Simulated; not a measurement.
## CH5BFN: molecular dynamics (part 1 of 2)

The run: molecular dynamics of CH5BFN. Method and program: RKS PBE/6-31G.

It belongs to a series of runs on one base structure; here: dynamics from the start.

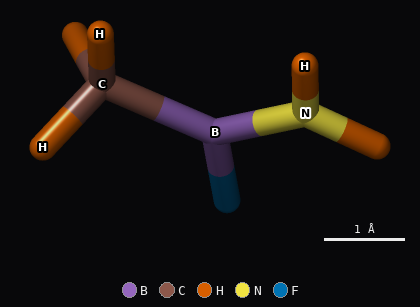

The structure as given in the input (stick view, seen at a tilt). Bond lengths as drawn: B–C 1.57 Å, B–F 1.40 Å, B–N 1.41 Å, C–H 1.10 to 1.11 Å and H–N 1.02 Å.

**Summary**

| quantity | value |
| --- | --- |
| outcome | finished |
| mean temperature over the second half | 1398 K |
| trajectory | 166 steps, 83 fs |
| ensemble | nvt_nose_hoover |
| temperature in the input | 2000.0 K |
| time step | 0.5 fs |
| potential energy (last step) | −5994.8054 eV |
| mean-field energy (last step) | −5994.8054 eV |
| largest force (length of the vector) (last step) | 7.627 eV/Å |
| hardware | 1 thread of Intel Xeon (Granite Rapids), 32 GiB of memory available, shared host |
| wall time | 2.7 min |
| peak memory | 0.11 GiB |

So short a trajectory is not equilibrated. The temperature stays far from the 2000 K of the thermostat over the second half: the run isn't equilibrated.

**Input**
```yaml
crystal:
  periodic: [false, false, false]
  atoms:
    - { symbol: B, position_ang: [0.13797, 0.22215, 0.037519] }
    - { symbol: C, position_ang: [0.029647, -0.091105, 1.57459] }
    - { symbol: H, position_ang: [-0.858657, -0.715639, 1.782214] }
    - { symbol: H, position_ang: [0.91443, -0.613575, 1.97643] }
    - { symbol: H, position_ang: [-0.106253, 0.841623, 2.152817] }
    - { symbol: "N", position_ang: [1.253521, -0.086855, -0.766281] }
    - { symbol: H, position_ang: [2.081907, -0.544584, -0.397278] }
    - { symbol: H, position_ang: [1.286476, 0.132981, -1.75947] }
    - { symbol: F, position_ang: [-0.93724, 0.855003, -0.604041] }
basis:
  gaussian: { orbitals: "6-31G" }
hamiltonian:
  xc: pbe
md:
  timestep: 0.5
  n_steps: 166
  ensemble: nvt_nose_hoover
  temperature: 2000.0
  initial_velocities: maxwell_boltzmann
  seed: 760418
  nose_hoover: { tau: 50.0, chain_length: 5 }
```

Run as:
```bash
dft run input.yaml --threads 1 --pin off --max-ram 2048MiB --backend cpu --events-out ev --progress --plain --runs-dir out
```

**Output**
```
Engine: dft, x86_64-unknown-linux-gnu
Functional definition: PBE
  parameter kappa = 0.804
  parameter beta = 0.06672455060314922
  exchange = pbe_x(kappa = kappa, mu = beta*pi^2/3)
  correlation = pbe_c(beta = beta)
673 factors; integrals over basis functions are off by at most 1.5e-4 eV
mean field evaluation 1: about -5986.1607 eV, gradient 7.0e1 eV
mean field evaluation 2: about -5968.8952 eV, gradient 1.1e2 eV
mean field evaluation 4: about -5996.4136 eV, gradient 6.0e0 eV
mean field evaluation 8: about -5996.4702 eV, gradient 1.1e-1 eV
mean field -5996.47028485 eV, -220.3662184146 hartree, gradient 5.0e-5 eV, S^2 0.000000; 0 other end points of the search recorded, 0 dependent functions left out
the calculation of the forces begins
reference -5996.47030584 eV, -220.3662191860 hartree; 16, 16 occupied and 30, 30 virtual orbitals, 673 factors
md step     0: t =     0.00 fs  T =  2000.0 K  F+E_penalty+E_count = -5996.47028485 eV  E_kin = 1.809640 eV  conserved = -5994.66064486 eV  (23 SCF iters)
these checks for a lower state are left out or cut short: starts, cluster_reference, orbital_swaps, neighbouring_geometries, increment
673 factors; integrals over basis functions are off by at most 1.6e-4 eV
mean field evaluation 16: about -5996.4013 eV, gradient 1.9e-2 eV
mean field -5996.39197561 eV, -220.3633406033 hartree, gradient 2.6e-5 eV, S^2 0.000000; 0 other end points of the search recorded, 0 dependent functions left out
the calculation of the forces begins
reference -5996.39199654 eV, -220.3633413725 hartree; 16, 16 occupied and 30, 30 virtual orbitals, 673 factors
md step     1: t =     0.50 fs  T =  1914.5 K  F+E_penalty+E_count = -5996.39197561 eV  E_kin = 1.732287 eV  conserved = -5994.65969064 eV  (24 SCF iters)
[... from here on the SCF iterations and repeated set-up lines of each step are left out, up to the last step ...]
md step     2: t =     1.00 fs  T =  1686.8 K  F+E_penalty+E_count = -5996.18077699 eV  E_kin = 1.526225 eV  conserved = -5994.65457195 eV  (24 SCF iters)
md step     3: t =     1.50 fs  T =  1404.9 K  F+E_penalty+E_count = -5995.91843066 eV  E_kin = 1.271221 eV  conserved = -5994.64728863 eV  (24 SCF iters)
md step     4: t =     2.00 fs  T =  1185.3 K  F+E_penalty+E_count = -5995.71519775 eV  E_kin = 1.072517 eV  conserved = -5994.64287816 eV  (24 SCF iters)
md step     5: t =     2.50 fs  T =  1098.1 K  F+E_penalty+E_count = -5995.63749350 eV  E_kin = 0.993558 eV  conserved = -5994.64432028 eV  (24 SCF iters)
md step     6: t =     3.00 fs  T =  1124.5 K  F+E_penalty+E_count = -5995.66590149 eV  E_kin = 1.017466 eV  conserved = -5994.64909220 eV  (24 SCF iters)
md step     7: t =     3.50 fs  T =  1189.8 K  F+E_penalty+E_count = -5995.72854955 eV  E_kin = 1.076534 eV  conserved = -5994.65304784 eV  (24 SCF iters)
md step     8: t =     4.00 fs  T =  1224.3 K  F+E_penalty+E_count = -5995.76074321 eV  E_kin = 1.107749 eV  conserved = -5994.65450720 eV  (24 SCF iters)
md step     9: t =     4.50 fs  T =  1195.1 K  F+E_penalty+E_count = -5995.73324279 eV  E_kin = 1.081318 eV  conserved = -5994.65400562 eV  (24 SCF iters)
md step    10: t =     5.00 fs  T =  1102.6 K  F+E_penalty+E_count = -5995.64764240 eV  E_kin = 0.997699 eV  conserved = -5994.65264686 eV  (24 SCF iters)
md step    11: t =     5.50 fs  T =   965.0 K  F+E_penalty+E_count = -5995.52102402 eV  E_kin = 0.873139 eV  conserved = -5994.65123393 eV  (24 SCF iters)
md step    12: t =     6.00 fs  T =   804.3 K  F+E_penalty+E_count = -5995.37380767 eV  E_kin = 0.727730 eV  conserved = -5994.65006137 eV  (24 SCF iters)
md step    13: t =     6.50 fs  T =   641.4 K  F+E_penalty+E_count = -5995.22479549 eV  E_kin = 0.580386 eV  conserved = -5994.64899078 eV  (24 SCF iters)
md step    14: t =     7.00 fs  T =   497.3 K  F+E_penalty+E_count = -5995.09254452 eV  E_kin = 0.449963 eV  conserved = -5994.64770267 eV  (24 SCF iters)
md step    15: t =     7.50 fs  T =   396.4 K  F+E_penalty+E_count = -5994.99916567 eV  E_kin = 0.358627 eV  conserved = -5994.64614524 eV  (24 SCF iters)
md step    16: t =     8.00 fs  T =   365.8 K  F+E_penalty+E_count = -5994.96987777 eV  E_kin = 0.330975 eV  conserved = -5994.64498045 eV  (25 SCF iters)
md step    17: t =     8.50 fs  T =   424.0 K  F+E_penalty+E_count = -5995.02242880 eV  E_kin = 0.383642 eV  conserved = -5994.64541258 eV  (24 SCF iters)
md step    18: t =     9.00 fs  T =   562.5 K  F+E_penalty+E_count = -5995.14968138 eV  E_kin = 0.508925 eV  conserved = -5994.64813833 eV  (25 SCF iters)
md step    19: t =     9.50 fs  T =   736.6 K  F+E_penalty+E_count = -5995.31040339 eV  E_kin = 0.666466 eV  conserved = -5994.65240162 eV  (24 SCF iters)
md step    20: t =    10.00 fs  T =   878.7 K  F+E_penalty+E_count = -5995.44138340 eV  E_kin = 0.795080 eV  conserved = -5994.65620602 eV  (24 SCF iters)
md step    21: t =    10.50 fs  T =   930.9 K  F+E_penalty+E_count = -5995.48796480 eV  E_kin = 0.842267 eV  conserved = -5994.65730777 eV  (24 SCF iters)
md step    22: t =    11.00 fs  T =   880.2 K  F+E_penalty+E_count = -5995.43757769 eV  E_kin = 0.796382 eV  conserved = -5994.65460353 eV  (24 SCF iters)
md step    23: t =    11.50 fs  T =   772.8 K  F+E_penalty+E_count = -5995.33396337 eV  E_kin = 0.699273 eV  conserved = -5994.64982794 eV  (24 SCF iters)
md step    24: t =    12.00 fs  T =   684.3 K  F+E_penalty+E_count = -5995.24937795 eV  E_kin = 0.619179 eV  conserved = -5994.64694447 eV  (24 SCF iters)
md step    25: t =    12.50 fs  T =   661.5 K  F+E_penalty+E_count = -5995.22784494 eV  E_kin = 0.598495 eV  conserved = -5994.64766451 eV  (23 SCF iters)
md step    26: t =    13.00 fs  T =   697.0 K  F+E_penalty+E_count = -5995.26037301 eV  E_kin = 0.630687 eV  conserved = -5994.64967043 eV  (24 SCF iters)
md step    27: t =    13.50 fs  T =   758.8 K  F+E_penalty+E_count = -5995.31539880 eV  E_kin = 0.686621 eV  conserved = -5994.65064208 eV  (24 SCF iters)
md step    28: t =    14.00 fs  T =   824.7 K  F+E_penalty+E_count = -5995.37286877 eV  E_kin = 0.746228 eV  conserved = -5994.65064460 eV  (24 SCF iters)
md step    29: t =    14.50 fs  T =   887.2 K  F+E_penalty+E_count = -5995.42692231 eV  E_kin = 0.802778 eV  conserved = -5994.65055733 eV  (24 SCF iters)
md step    30: t =    15.00 fs  T =   943.0 K  F+E_penalty+E_count = -5995.47481995 eV  E_kin = 0.853285 eV  conserved = -5994.65062260 eV  (24 SCF iters)
md step    31: t =    15.50 fs  T =   988.4 K  F+E_penalty+E_count = -5995.51290700 eV  E_kin = 0.894314 eV  conserved = -5994.65060335 eV  (24 SCF iters)
md step    32: t =    16.00 fs  T =  1021.4 K  F+E_penalty+E_count = -5995.53939766 eV  E_kin = 0.924186 eV  conserved = -5994.65036212 eV  (24 SCF iters)
md step    33: t =    16.50 fs  T =  1044.2 K  F+E_penalty+E_count = -5995.55634878 eV  E_kin = 0.944819 eV  conserved = -5994.65000862 eV  (24 SCF iters)
md step    34: t =    17.00 fs  T =  1061.6 K  F+E_penalty+E_count = -5995.56832016 eV  E_kin = 0.960590 eV  conserved = -5994.64970275 eV  (23 SCF iters)
md step    35: t =    17.50 fs  T =  1079.1 K  F+E_penalty+E_count = -5995.58019223 eV  E_kin = 0.976358 eV  conserved = -5994.64945957 eV  (24 SCF iters)
md step    36: t =    18.00 fs  T =  1102.0 K  F+E_penalty+E_count = -5995.59684104 eV  E_kin = 0.997129 eV  conserved = -5994.64915959 eV  (24 SCF iters)
md step    37: t =    18.50 fs  T =  1137.4 K  F+E_penalty+E_count = -5995.62446105 eV  E_kin = 1.029140 eV  conserved = -5994.64879635 eV  (23 SCF iters)
md step    38: t =    19.00 fs  T =  1192.5 K  F+E_penalty+E_count = -5995.67001392 eV  E_kin = 1.079025 eV  conserved = -5994.64875715 eV  (24 SCF iters)
md step    39: t =    19.50 fs  T =  1268.8 K  F+E_penalty+E_count = -5995.73527211 eV  E_kin = 1.148059 eV  conserved = -5994.64961965 eV  (24 SCF iters)
md step    40: t =    20.00 fs  T =  1354.2 K  F+E_penalty+E_count = -5995.80906174 eV  E_kin = 1.225300 eV  conserved = -5994.65121172 eV  (24 SCF iters)
md step    41: t =    20.50 fs  T =  1427.4 K  F+E_penalty+E_count = -5995.87069734 eV  E_kin = 1.291567 eV  conserved = -5994.65202658 eV  (24 SCF iters)
md step    42: t =    21.00 fs  T =  1479.5 K  F+E_penalty+E_count = -5995.91079705 eV  E_kin = 1.338659 eV  conserved = -5994.65081855 eV  (23 SCF iters)
md step    43: t =    21.50 fs  T =  1527.1 K  F+E_penalty+E_count = -5995.94626391 eV  E_kin = 1.381775 eV  conserved = -5994.64923988 eV  (24 SCF iters)
md step    44: t =    22.00 fs  T =  1588.2 K  F+E_penalty+E_count = -5995.99634555 eV  E_kin = 1.437001 eV  conserved = -5994.65047056 eV  (24 SCF iters)
md step    45: t =    22.50 fs  T =  1640.9 K  F+E_penalty+E_count = -5996.04104573 eV  E_kin = 1.484705 eV  conserved = -5994.65415585 eV  (22 SCF iters)
md step    46: t =    23.00 fs  T =  1629.9 K  F+E_penalty+E_count = -5996.02659319 eV  E_kin = 1.474741 eV  conserved = -5994.65651631 eV  (24 SCF iters)
md step    47: t =    23.50 fs  T =  1517.3 K  F+E_penalty+E_count = -5995.91689625 eV  E_kin = 1.372847 eV  conserved = -5994.65537648 eV  (24 SCF iters)
md step    48: t =    24.00 fs  T =  1316.8 K  F+E_penalty+E_count = -5995.72586284 eV  E_kin = 1.191505 eV  conserved = -5994.65176693 eV  (24 SCF iters)
md step    49: t =    24.50 fs  T =  1082.7 K  F+E_penalty+E_count = -5995.50493812 eV  E_kin = 0.979636 eV  conserved = -5994.64794976 eV  (24 SCF iters)
md step    50: t =    25.00 fs  T =   875.2 K  F+E_penalty+E_count = -5995.31049129 eV  E_kin = 0.791884 eV  conserved = -5994.64562216 eV  (24 SCF iters)
md step    51: t =    25.50 fs  T =   733.1 K  F+E_penalty+E_count = -5995.17787377 eV  E_kin = 0.663323 eV  conserved = -5994.64524521 eV  (24 SCF iters)
md step    52: t =    26.00 fs  T =   664.4 K  F+E_penalty+E_count = -5995.11340279 eV  E_kin = 0.601174 eV  conserved = -5994.64620980 eV  (24 SCF iters)
md step    53: t =    26.50 fs  T =   654.2 K  F+E_penalty+E_count = -5995.10235935 eV  E_kin = 0.591955 eV  conserved = -5994.64757629 eV  (24 SCF iters)
md step    54: t =    27.00 fs  T =   678.9 K  F+E_penalty+E_count = -5995.12256949 eV  E_kin = 0.614262 eV  conserved = -5994.64879532 eV  (24 SCF iters)
md step    55: t =    27.50 fs  T =   715.4 K  F+E_penalty+E_count = -5995.15314434 eV  E_kin = 0.647318 eV  conserved = -5994.64987579 eV  (23 SCF iters)
md step    56: t =    28.00 fs  T =   743.0 K  F+E_penalty+E_count = -5995.17547369 eV  E_kin = 0.672282 eV  conserved = -5994.65106161 eV  (24 SCF iters)
md step    57: t =    28.50 fs  T =   740.8 K  F+E_penalty+E_count = -5995.17078699 eV  E_kin = 0.670267 eV  conserved = -5994.65237279 eV  (24 SCF iters)
md step    58: t =    29.00 fs  T =   689.1 K  F+E_penalty+E_count = -5995.12097925 eV  E_kin = 0.623516 eV  conserved = -5994.65324478 eV  (24 SCF iters)
md step    59: t =    29.50 fs  T =   580.1 K  F+E_penalty+E_count = -5995.01798563 eV  E_kin = 0.524907 eV  conserved = -5994.65243195 eV  (24 SCF iters)
md step    60: t =    30.00 fs  T =   437.5 K  F+E_penalty+E_count = -5994.88228376 eV  E_kin = 0.395900 eV  conserved = -5994.64867184 eV  (24 SCF iters)
md step    61: t =    30.50 fs  T =   332.0 K  F+E_penalty+E_count = -5994.77864285 eV  E_kin = 0.300388 eV  conserved = -5994.64282296 eV  (24 SCF iters)
md step    62: t =    31.00 fs  T =   359.3 K  F+E_penalty+E_count = -5994.79799091 eV  E_kin = 0.325074 eV  conserved = -5994.63958982 eV  (23 SCF iters)
md step    63: t =    31.50 fs  T =   567.7 K  F+E_penalty+E_count = -5994.98742496 eV  E_kin = 0.513698 eV  conserved = -5994.64329990 eV  (23 SCF iters)
md step    64: t =    32.00 fs  T =   899.8 K  F+E_penalty+E_count = -5995.29111236 eV  E_kin = 0.814165 eV  conserved = -5994.65121418 eV  (24 SCF iters)
md step    65: t =    32.50 fs  T =  1229.3 K  F+E_penalty+E_count = -5995.58804987 eV  E_kin = 1.112296 eV  conserved = -5994.65694582 eV  (24 SCF iters)
md step    66: t =    33.00 fs  T =  1453.1 K  F+E_penalty+E_count = -5995.78281185 eV  E_kin = 1.314770 eV  conserved = -5994.65806672 eV  (24 SCF iters)
md step    67: t =    33.50 fs  T =  1537.2 K  F+E_penalty+E_count = -5995.84700874 eV  E_kin = 1.390881 eV  conserved = -5994.65609124 eV  (24 SCF iters)
md step    68: t =    34.00 fs  T =  1503.2 K  F+E_penalty+E_count = -5995.80288258 eV  E_kin = 1.360096 eV  conserved = -5994.65293364 eV  (24 SCF iters)
md step    69: t =    34.50 fs  T =  1399.1 K  F+E_penalty+E_count = -5995.69552696 eV  E_kin = 1.265932 eV  conserved = -5994.64954185 eV  (24 SCF iters)
md step    70: t =    35.00 fs  T =  1281.1 K  F+E_penalty+E_count = -5995.57645080 eV  E_kin = 1.159125 eV  conserved = -5994.64640369 eV  (24 SCF iters)
md step    71: t =    35.50 fs  T =  1201.8 K  F+E_penalty+E_count = -5995.49396587 eV  E_kin = 1.087407 eV  conserved = -5994.64418300 eV  (24 SCF iters)
md step    72: t =    36.00 fs  T =  1198.6 K  F+E_penalty+E_count = -5995.48218194 eV  E_kin = 1.084548 eV  conserved = -5994.64361178 eV  (24 SCF iters)
md step    73: t =    36.50 fs  T =  1281.9 K  F+E_penalty+E_count = -5995.55002384 eV  E_kin = 1.159869 eV  conserved = -5994.64485762 eV  (24 SCF iters)
md step    74: t =    37.00 fs  T =  1431.9 K  F+E_penalty+E_count = -5995.67861768 eV  E_kin = 1.295655 eV  conserved = -5994.64729954 eV  (23 SCF iters)
md step    75: t =    37.50 fs  T =  1608.2 K  F+E_penalty+E_count = -5995.83002911 eV  E_kin = 1.455169 eV  conserved = -5994.65006777 eV  (24 SCF iters)
md step    76: t =    38.00 fs  T =  1762.7 K  F+E_penalty+E_count = -5995.96019458 eV  E_kin = 1.594885 eV  conserved = -5994.65262602 eV  (23 SCF iters)
md step    77: t =    38.50 fs  T =  1849.8 K  F+E_penalty+E_count = -5996.02806905 eV  E_kin = 1.673718 eV  conserved = -5994.65467903 eV  (24 SCF iters)
md step    78: t =    39.00 fs  T =  1834.6 K  F+E_penalty+E_count = -5996.00192342 eV  E_kin = 1.659970 eV  conserved = -5994.65556968 eV  (24 SCF iters)
md step    79: t =    39.50 fs  T =  1705.2 K  F+E_penalty+E_count = -5995.87054324 eV  E_kin = 1.542898 eV  conserved = -5994.65404565 eV  (24 SCF iters)
md step    80: t =    40.00 fs  T =  1491.3 K  F+E_penalty+E_count = -5995.66091499 eV  E_kin = 1.349363 eV  conserved = -5994.64952648 eV  (24 SCF iters)
md step    81: t =    40.50 fs  T =  1267.9 K  F+E_penalty+E_count = -5995.44342735 eV  E_kin = 1.147226 eV  conserved = -5994.64421565 eV  (24 SCF iters)
md step    82: t =    41.00 fs  T =  1119.2 K  F+E_penalty+E_count = -5995.29792234 eV  E_kin = 1.012640 eV  conserved = -5994.64204541 eV  (25 SCF iters)
md step    83: t =    41.50 fs  T =  1082.4 K  F+E_penalty+E_count = -5995.25843402 eV  E_kin = 0.979388 eV  conserved = -5994.64394792 eV  (24 SCF iters)
md step    84: t =    42.00 fs  T =  1132.4 K  F+E_penalty+E_count = -5995.29860687 eV  E_kin = 1.024614 eV  conserved = -5994.64715468 eV  (24 SCF iters)
md step    85: t =    42.50 fs  T =  1216.8 K  F+E_penalty+E_count = -5995.36831587 eV  E_kin = 1.100997 eV  conserved = -5994.64931132 eV  (24 SCF iters)
md step    86: t =    43.00 fs  T =  1293.4 K  F+E_penalty+E_count = -5995.42901874 eV  E_kin = 1.170335 eV  conserved = -5994.65017430 eV  (24 SCF iters)
md step    87: t =    43.50 fs  T =  1339.5 K  F+E_penalty+E_count = -5995.46089756 eV  E_kin = 1.211995 eV  conserved = -5994.65040979 eV  (24 SCF iters)
md step    88: t =    44.00 fs  T =  1344.3 K  F+E_penalty+E_count = -5995.45508888 eV  E_kin = 1.216337 eV  conserved = -5994.65051427 eV  (24 SCF iters)
md step    89: t =    44.50 fs  T =  1302.3 K  F+E_penalty+E_count = -5995.40690537 eV  E_kin = 1.178345 eV  conserved = -5994.65047814 eV  (24 SCF iters)
md step    90: t =    45.00 fs  T =  1213.0 K  F+E_penalty+E_count = -5995.31587351 eV  E_kin = 1.097580 eV  conserved = -5994.64990359 eV  (24 SCF iters)
md step    91: t =    45.50 fs  T =  1086.8 K  F+E_penalty+E_count = -5995.19119335 eV  E_kin = 0.983326 eV  conserved = -5994.64838260 eV  (25 SCF iters)
md step    92: t =    46.00 fs  T =   949.9 K  F+E_penalty+E_count = -5995.05703921 eV  E_kin = 0.859510 eV  conserved = -5994.64597730 eV  (25 SCF iters)
md step    93: t =    46.50 fs  T =   842.8 K  F+E_penalty+E_count = -5994.95067302 eV  E_kin = 0.762610 eV  conserved = -5994.64354402 eV  (24 SCF iters)
md step    94: t =    47.00 fs  T =   805.2 K  F+E_penalty+E_count = -5994.90905774 eV  E_kin = 0.728586 eV  conserved = -5994.64246758 eV  (24 SCF iters)
md step    95: t =    47.50 fs  T =   854.6 K  F+E_penalty+E_count = -5994.94837378 eV  E_kin = 0.773289 eV  conserved = -5994.64369314 eV  (24 SCF iters)
md step    96: t =    48.00 fs  T =   971.9 K  F+E_penalty+E_count = -5995.05030517 eV  E_kin = 0.879354 eV  conserved = -5994.64688428 eV  (24 SCF iters)
md step    97: t =    48.50 fs  T =  1105.9 K  F+E_penalty+E_count = -5995.16693688 eV  E_kin = 1.000652 eV  conserved = -5994.65059299 eV  (24 SCF iters)
md step    98: t =    49.00 fs  T =  1196.8 K  F+E_penalty+E_count = -5995.24234216 eV  E_kin = 1.082880 eV  conserved = -5994.65307941 eV  (24 SCF iters)
md step    99: t =    49.50 fs  T =  1204.2 K  F+E_penalty+E_count = -5995.23923557 eV  E_kin = 1.089545 eV  conserved = -5994.65303236 eV  (24 SCF iters)
md step   100: t =    50.00 fs  T =  1128.6 K  F+E_penalty+E_count = -5995.15877312 eV  E_kin = 1.021184 eV  conserved = -5994.65039180 eV  (24 SCF iters)
md step   101: t =    50.50 fs  T =  1011.4 K  F+E_penalty+E_count = -5995.04061951 eV  E_kin = 0.915110 eV  conserved = -5994.64700505 eV  (24 SCF iters)
md step   102: t =    51.00 fs  T =   906.4 K  F+E_penalty+E_count = -5994.93597551 eV  E_kin = 0.820108 eV  conserved = -5994.64517087 eV  (24 SCF iters)
md step   103: t =    51.50 fs  T =   847.6 K  F+E_penalty+E_count = -5994.87531052 eV  E_kin = 0.766887 eV  conserved = -5994.64488952 eV  (25 SCF iters)
md step   104: t =    52.00 fs  T =   845.7 K  F+E_penalty+E_count = -5994.86637823 eV  E_kin = 0.765193 eV  conserved = -5994.64458791 eV  (23 SCF iters)
md step   105: t =    52.50 fs  T =   906.0 K  F+E_penalty+E_count = -5994.91340400 eV  E_kin = 0.819806 eV  conserved = -5994.64419457 eV  (24 SCF iters)
md step   106: t =    53.00 fs  T =  1030.3 K  F+E_penalty+E_count = -5995.01865159 eV  E_kin = 0.932271 eV  conserved = -5994.64494142 eV  (24 SCF iters)
md step   107: t =    53.50 fs  T =  1202.6 K  F+E_penalty+E_count = -5995.16734977 eV  E_kin = 1.088120 eV  conserved = -5994.64697091 eV  (24 SCF iters)
md step   108: t =    54.00 fs  T =  1387.6 K  F+E_penalty+E_count = -5995.32626489 eV  E_kin = 1.255567 eV  conserved = -5994.64905989 eV  (24 SCF iters)
md step   109: t =    54.50 fs  T =  1548.4 K  F+E_penalty+E_count = -5995.46082119 eV  E_kin = 1.400989 eV  conserved = -5994.65017268 eV  (24 SCF iters)
md step   110: t =    55.00 fs  T =  1661.9 K  F+E_penalty+E_count = -5995.55064927 eV  E_kin = 1.503762 eV  conserved = -5994.65023073 eV  (24 SCF iters)
md step   111: t =    55.50 fs  T =  1723.4 K  F+E_penalty+E_count = -5995.59203236 eV  E_kin = 1.559322 eV  conserved = -5994.64964356 eV  (23 SCF iters)
md step   112: t =    56.00 fs  T =  1740.3 K  F+E_penalty+E_count = -5995.59265354 eV  E_kin = 1.574653 eV  conserved = -5994.64869752 eV  (24 SCF iters)
md step   113: t =    56.50 fs  T =  1728.6 K  F+E_penalty+E_count = -5995.56718762 eV  E_kin = 1.564075 eV  conserved = -5994.64744606 eV  (24 SCF iters)
md step   114: t =    57.00 fs  T =  1710.0 K  F+E_penalty+E_count = -5995.53560589 eV  E_kin = 1.547244 eV  conserved = -5994.64606264 eV  (23 SCF iters)
md step   115: t =    57.50 fs  T =  1707.7 K  F+E_penalty+E_count = -5995.51957622 eV  E_kin = 1.545202 eV  conserved = -5994.64520956 eV  (23 SCF iters)
md step   116: t =    58.00 fs  T =  1735.5 K  F+E_penalty+E_count = -5995.53224355 eV  E_kin = 1.570316 eV  conserved = -5994.64583856 eV  (24 SCF iters)
md step   117: t =    58.50 fs  T =  1783.6 K  F+E_penalty+E_count = -5995.56493278 eV  E_kin = 1.613866 eV  conserved = -5994.64817224 eV  (24 SCF iters)
md step   118: t =    59.00 fs  T =  1818.1 K  F+E_penalty+E_count = -5995.58528642 eV  E_kin = 1.645014 eV  conserved = -5994.65070006 eV  (24 SCF iters)
```
